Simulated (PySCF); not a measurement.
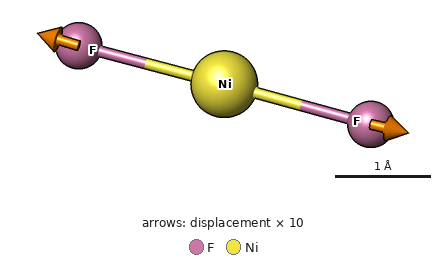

A relaxation of NiF₂ (multiplicity 3). The starting structure is drawn; orange arrows show the displacements, magnified 10 times. The two geometries are superimposed by the best rigid fit.

A ball-and-stick model, seen from a free direction.

The start comes from GFN2-xTB. Its atoms were then displaced at random by about 0.01 Å.

All numbers below come from PBE0-D3(BJ)/def2-SVP geometry optimisation, gas phase (PySCF 2.14.0, density-fitted response routines). 

Question: What did the optimiser do to the structure, and how much energy did it gain?

Answer: After 4 geometry steps the energy has fallen by 0.069 eV. An F atom moves most after the best rigid fit: 0.048 Å. By element the largest moves are F 0.048 Å, Ni 0.006 Å. Among the contacts that change: F–Ni 1.650 → 1.702 Å. The run took 19 s on 1 thread of Arm Neoverse V1, on a shared host.
